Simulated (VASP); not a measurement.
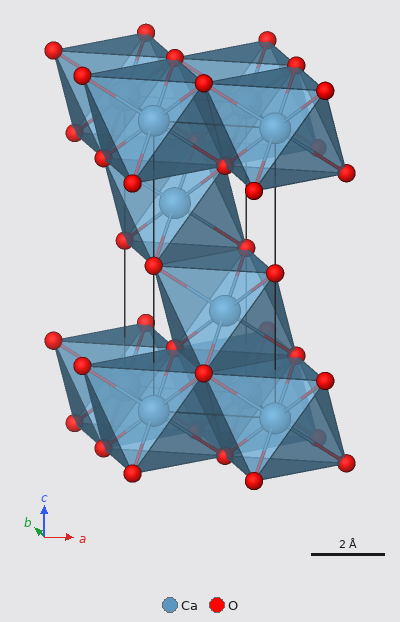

**Figure 1.** The input geometry (polyhedral view of the cell 3 times as large as that of the calculation, set on its symmetry axes, seen slightly off an axis; polyhedra are completed across the faces of the cell).

# Single-point calculation, with input and output: CaO

CaO (R-3m, 2 atoms in the cell), computed with DFT, plane waves, PAW, settings varied from a PBE run (VASP 6.6.1).

The structure was built on a prototype by a generator. The geometry comes from this level: r2SCAN (a point of a series of strains).

**OSZICAR**
```
N       E                     dE             d eps       ncg     rms          rms(c)
DAV:   1     0.126230694211E+03    0.12623E+03   -0.87356E+03  6960   0.109E+03
DAV:   2    -0.674292011510E+01   -0.13297E+03   -0.12397E+03  8675   0.289E+02
DAV:   3    -0.119047737099E+02   -0.51619E+01   -0.51221E+01  8376   0.585E+01
DAV:   4    -0.120457312439E+02   -0.14096E+00   -0.14088E+00  9807   0.855E+00
DAV:   5    -0.120472600118E+02   -0.15288E-02   -0.15287E-02  8249   0.813E-01    0.172E+01
DAV:   6    -0.126010697616E+02   -0.55381E+00   -0.54789E+00  7969   0.219E+01    0.609E+00
DAV:   7    -0.127844673909E+02   -0.18340E+00   -0.47555E-01  7898   0.668E+00    0.203E+00
DAV:   8    -0.127766188017E+02    0.78486E-02   -0.63907E-02  8304   0.251E+00    0.989E-01
DAV:   9    -0.127849915417E+02   -0.83727E-02   -0.12205E-02  9166   0.106E+00    0.193E-01
DAV:  10    -0.127852328828E+02   -0.24134E-03   -0.12970E-03  7697   0.288E-01    0.998E-02
DAV:  11    -0.127855184185E+02   -0.28554E-03   -0.12999E-04  8787   0.103E-01    0.543E-02
DAV:  12    -0.127856588717E+02   -0.14045E-03   -0.14789E-04  8388   0.937E-02    0.115E-02
DAV:  13    -0.127856593163E+02   -0.44463E-06   -0.36770E-06  9093   0.208E-02    0.304E-03
DAV:  14    -0.127856593279E+02   -0.11620E-07   -0.45784E-07  8764   0.704E-03
   1 F= -.12785659E+02 E0= -.12785639E+02  d E =-.414351E-04  mag=    -0.0001
```

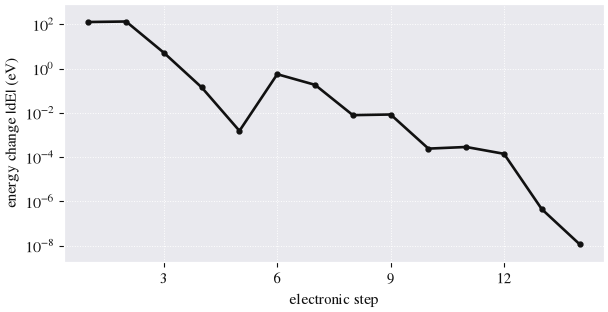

**Figure 2.** Convergence of the self-consistent field: energy change |dE| against the electronic step. It takes 14 electronic steps. The density is held fixed in the first few steps, and dE rises again when its update begins.

**Parts of OUTCAR**
```
k-points           NKPTS =    116   k-points in BZ     NKDIM =    116   number of bands    NBANDS=     15

   NELECT =      16.0000    total number of electrons

   dimension x,y,z NGX =    28 NGY =   28 NGZ =   28
   dimension x,y,z NGXF=    56 NGYF=   56 NGZF=   56

  energy-cutoff  :      520.00
  volume of cell :       28.74
      direct lattice vectors                 reciprocal lattice vectors
    -0.075563093  2.393913520  2.393913520    -0.199225330  0.205718776  0.205718776
     2.393913520 -0.075563093  2.393913520     0.205718776 -0.199225330  0.205718776
     2.393913520  2.393913520 -0.075563093     0.205718776  0.205718776 -0.199225330

 k-points in reciprocal lattice and weights: KPOINTS created by Atomic Simulation Env
   0.00000000  0.00000000  0.00000000       0.001
   0.10000000  0.00000000 -0.00000000       0.006
   0.20000000  0.00000000 -0.00000000       0.006
   0.30000000 -0.00000000 -0.00000000       0.006
   0.40000000  0.00000000 -0.00000000       0.006
   0.50000000 -0.00000000 -0.00000000       0.003
   0.10000000  0.10000000 -0.00000000       0.006
   0.20000000  0.10000000 -0.00000000       0.012
   0.30000000  0.10000000 -0.00000000       0.012
   0.40000000  0.10000000 -0.00000000       0.012
   0.50000000  0.10000000  0.00000000       0.012
  -0.40000000  0.10000000  0.00000000       0.012
  -0.30000000  0.10000000  0.00000000       0.012
  -0.20000000  0.10000000  0.00000000       0.012
  -0.10000000  0.10000000  0.00000000       0.006
   0.20000000  0.20000000 -0.00000000       0.006
   0.30000000  0.20000000  0.00000000       0.012
   0.40000000  0.20000000 -0.00000000       0.012
   0.50000000  0.20000000  0.00000000       0.012
  -0.40000000  0.20000000  0.00000000       0.012
  -0.30000000  0.20000000  0.00000000       0.012
  -0.20000000  0.20000000  0.00000000       0.006
   0.30000000  0.30000000 -0.00000000       0.006
   0.40000000  0.30000000 -0.00000000       0.012
   0.50000000  0.30000000 -0.00000000       0.012
  -0.40000000  0.30000000 -0.00000000       0.012
  -0.30000000  0.30000000  0.00000000       0.006
   0.40000000  0.40000000  0.00000000       0.006
   0.50000000  0.40000000 -0.00000000       0.012
  -0.40000000  0.40000000  0.00000000       0.006
   0.50000000  0.50000000 -0.00000000       0.003
   0.10000000  0.10000000  0.10000000       0.002
   0.20000000  0.10000000  0.10000000       0.006
   0.30000000  0.10000000  0.10000000       0.006
   0.40000000  0.10000000  0.10000000       0.006
   0.50000000  0.10000000  0.10000000       0.006
  -0.40000000  0.10000000  0.10000000       0.006
  -0.30000000  0.10000000  0.10000000       0.006
  -0.20000000  0.10000000  0.10000000       0.006
  -0.10000000  0.10000000  0.10000000       0.006
   0.20000000  0.20000000  0.10000000       0.006
   0.30000000  0.20000000  0.10000000       0.012
   0.40000000  0.20000000  0.10000000       0.012
   0.50000000  0.20000000  0.10000000       0.012
  -0.40000000  0.20000000  0.10000000       0.012
  -0.30000000  0.20000000  0.10000000       0.012
  -0.20000000  0.20000000  0.10000000       0.012
  -0.10000000  0.20000000  0.10000000       0.012
   0.30000000  0.30000000  0.10000000       0.006
   0.40000000  0.30000000  0.10000000       0.012
   0.50000000  0.30000000  0.10000000       0.012
  -0.40000000  0.30000000  0.10000000       0.012
  -0.30000000  0.30000000  0.10000000       0.012
  -0.20000000  0.30000000  0.10000000       0.012
  -0.10000000  0.30000000  0.10000000       0.012
   0.40000000  0.40000000  0.10000000       0.006
   0.50000000  0.40000000  0.10000000       0.012
  -0.40000000  0.40000000  0.10000000       0.012
  -0.30000000  0.40000000  0.10000000       0.012
  -0.20000000  0.40000000  0.10000000       0.012
  -0.10000000  0.40000000  0.10000000       0.012
   0.50000000  0.50000000  0.10000000       0.006
  -0.40000000  0.50000000  0.10000000       0.012
  -0.30000000  0.50000000  0.10000000       0.012
  -0.20000000  0.50000000  0.10000000       0.012
  -0.10000000  0.50000000  0.10000000       0.006
  -0.40000000 -0.40000000  0.10000000       0.006
  -0.30000000 -0.40000000  0.10000000       0.012
  -0.20000000 -0.40000000  0.10000000       0.012
  -0.30000000 -0.30000000  0.10000000       0.006
  -0.20000000 -0.30000000  0.10000000       0.012
  -0.20000000 -0.20000000  0.10000000       0.006
   0.20000000  0.20000000  0.20000000       0.002
   0.30000000  0.20000000  0.20000000       0.006
   0.40000000  0.20000000  0.20000000       0.006
   0.50000000  0.20000000  0.20000000       0.006
  -0.40000000  0.20000000  0.20000000       0.006
  -0.30000000  0.20000000  0.20000000       0.006
  -0.20000000  0.20000000  0.20000000       0.006
   0.30000000  0.30000000  0.20000000       0.006
   0.40000000  0.30000000  0.20000000       0.012
   0.50000000  0.30000000  0.20000000       0.012
  -0.40000000  0.30000000  0.20000000       0.012
  -0.30000000  0.30000000  0.20000000       0.012
  -0.20000000  0.30000000  0.20000000       0.012
   0.40000000  0.40000000  0.20000000       0.006
   0.50000000  0.40000000  0.20000000       0.012
  -0.40000000  0.40000000  0.20000000       0.012
  -0.30000000  0.40000000  0.20000000       0.012
  -0.20000000  0.40000000  0.20000000       0.012
   0.50000000  0.50000000  0.20000000       0.006
  -0.40000000  0.50000000  0.20000000       0.012
  -0.30000000  0.50000000  0.20000000       0.012
  -0.20000000  0.50000000  0.20000000       0.006
  -0.40000000 -0.40000000  0.20000000       0.006
  -0.30000000 -0.40000000  0.20000000       0.012
  -0.30000000 -0.30000000  0.20000000       0.006
   0.30000000  0.30000000  0.30000000       0.002
   0.40000000  0.30000000  0.30000000       0.006
   0.50000000  0.30000000  0.30000000       0.006
  -0.40000000  0.30000000  0.30000000       0.006
  -0.30000000  0.30000000  0.30000000       0.006
   0.40000000  0.40000000  0.30000000       0.006
   0.50000000  0.40000000  0.30000000       0.012
  -0.40000000  0.40000000  0.30000000       0.012
  -0.30000000  0.40000000  0.30000000       0.012
   0.50000000  0.50000000  0.30000000       0.006
  -0.40000000  0.50000000  0.30000000       0.012
  -0.30000000  0.50000000  0.30000000       0.006
  -0.40000000 -0.40000000  0.30000000       0.006
   0.40000000  0.40000000  0.40000000       0.002
   0.50000000  0.40000000  0.40000000       0.006
  -0.40000000  0.40000000  0.40000000       0.006
   0.50000000  0.50000000  0.40000000       0.006
  -0.40000000  0.50000000  0.40000000       0.006
   0.50000000  0.50000000  0.50000000       0.001

 E-fermi :   4.1837

 k-point     1 :       0.0000    0.0000    0.0000
  band No.  band energies     occupation
      1     -35.6363      1.00000
      2     -16.4230      1.00000
      3     -16.4209      1.00000
      4     -16.4209      1.00000
      5     -13.3026      1.00000
      6       2.1186      0.99997
      7       2.1186      0.99997
      8       2.2653      0.99993
      9       6.5715      0.00001
     10       8.1238      0.00000
     11       8.1238      0.00000
     12       8.6282      0.00000
     13       9.7548      0.00000
     14       9.7548      0.00000
     15      17.0240      0.00000

 k-point     2 :       0.1000    0.0000   -0.0000
  band No.  band energies     occupation
      1     -35.6284      1.00000
      2     -16.5376      1.00000
      3     -16.4282      1.00000
      4     -16.4239      1.00000
      5     -13.1780      1.00000
      6       1.7792      0.99999
      7       1.9871      0.99998
      8       2.1310      0.99997
      9       7.0167      0.00000
     10       8.1425      0.00000
     11       8.2825      0.00000
     12       8.7551      0.00000
     13       9.9750      0.00000
     14       9.9773      0.00000
     15      17.3685      0.00000

 k-point     3 :       0.2000    0.0000   -0.0000
  band No.  band energies     occupation
      1     -35.6075      1.00000
      2     -16.8091      1.00000
      3     -16.4424      1.00000
      4     -16.4318      1.00000
      5     -12.8839      1.00000
      6       1.0366      1.00000
      7       1.6709      1.00000
      8       1.8357      0.99999
      9       8.0151      0.00000
     10       8.2281      0.00000
     11       8.7158      0.00000
     12       9.1772      0.00000
     13      10.5493      0.00000
     14      10.5584      0.00000
     15      17.8046      0.00000

 k-point     4 :       0.3000   -0.0000   -0.0000
  band No.  band energies     occupation
      1     -35.5815      1.00000
      2     -17.0990      1.00000
      3     -16.4597      1.00000
      4     -16.4414      1.00000
      5     -12.5640      1.00000
      6       0.2976      1.00000
      7       1.3233      1.00000
      8       1.5137      1.00000
      9       8.4293      0.00000
     10       9.1493      0.00000
     11       9.3026      0.00000
     12       9.8033      0.00000
     13      11.2836      0.00000
     14      11.3010      0.00000
     15      17.1874      0.00000

 k-point     5 :       0.4000    0.0000   -0.0000
  band No.  band energies     occupation
      1     -35.5604      1.00000
      2     -17.3083      1.00000
      3     -16.4737      1.00000
      4     -16.4491      1.00000
      5     -12.3283      1.00000
      6      -0.2197      1.00000
      7       1.0688      1.00000
      8       1.2779      1.00000
      9       8.7688      0.00000
     10       9.8351      0.00000
     11      10.0178      0.00000
     12      10.3582      0.00000
     13      11.9517      0.00000
     14      11.9723      0.00000
     15      16.1830      0.00000

 [... the levels of 110 k-points are left out ...]

 k-point   116 :       0.5000    0.5000    0.5000
  band No.  band energies     occupation
      1     -35.5335      1.00000
      2     -17.4057      1.00000
      3     -16.4864      1.00000
      4     -16.4864      1.00000
      5     -12.2580      1.00000
      6      -0.3738      1.00000
      7       0.8801      1.00000
      8       0.8801      1.00000
      9       9.1223      0.00000
     10      10.3915      0.00000
     11      10.4844      0.00000
     12      10.4844      0.00000
     13      12.3303      0.00000
     14      12.3303      0.00000
     15      16.3305      0.00000

  Total       -0.2757069     -0.2757069     -0.2757069      0.3849731      0.3849731      0.3849731
  in kB      -15.3715899    -15.3715899    -15.3715899     21.4635509     21.4635509     21.4635509
  external PRESSURE =     -15.3715899 kB  Pullay stress =       0.0000000 kB

 POSITION                                       TOTAL-FORCE (eV/Angst)
 -----------------------------------------------------------------------------------
      0.00000      0.00000      0.00000         0.000000      0.000000     -0.000000
      2.35613      2.35613      2.35613         0.000000     -0.000000      0.000000
 -----------------------------------------------------------------------------------
    total drift:                                0.000000      0.000000      0.000000

  FREE ENERGIE OF THE ION-ELECTRON SYSTEM (eV)
  ---------------------------------------------------
  free  energy   TOTEN  =       -12.7856593279 eV

  energy  without entropy=      -12.7856178929  energy(sigma->0) =      -12.78563861
```

This output came from the following input.

**INCAR**
```
ENCUT = 520.000000
EDIFF = 1.00e-07
GGA = PE
PREC = Accurate
IBRION = -1
ISIF = 2
NBANDS = 15
NELM = 120
NSW = 0
LASPH = .TRUE.
LCHARG = .FALSE.
LWAVE = .FALSE.
LREAL = .FALSE.
ISMEAR = -1
SIGMA = 0.2
ISPIN = 2
MAGMOM = 2 2
```

**KPOINTS**
```
KPOINTS created by Atomic Simulation Environment
0
Gamma
10 10 10
0 0 0
```

**POSCAR**
```
Ca O
 1.0000000000000000
    -0.0755630935000000    2.3939135200999999    2.3939135200999999
     2.3939135200999999   -0.0755630935000000    2.3939135200999999
     2.3939135200999999    2.3939135200999999   -0.0755630935000000
 Ca  O
   1   1
Cartesian
  0.0000000000000000  0.0000000000000000  0.0000000000000000
  2.3561319733500001  2.3561319733500001  2.3561319733500001
```

Command:
```bash
mpirun -np 1 vasp_std
```

**Results in brief**

- outcome: converged
- space group (tolerance 0.01 Å): R-3m (166)
- electrons treated: 16
- free energy: −12.7857 eV
- Fermi energy: 4.184 eV
- pressure: −1.54 GPa
- largest force (length of the vector): under 0.001 eV/Å
- hardware: 1 CPU thread, shared host
- wall time: 1.7 min
- peak memory: 0.23 GiB

**Remarks**

Settings chosen away from the usual ones: ISMEAR = -1; SIGMA = 0.2; ISPIN = 2; MAGMOM = 2 2. These settings are looser than, or depart from, a standard set-up, so the numbers are not reference values for this system.

Hardware used: one MPI rank of Intel Xeon Platinum 8488C. The machine was shared with other jobs.
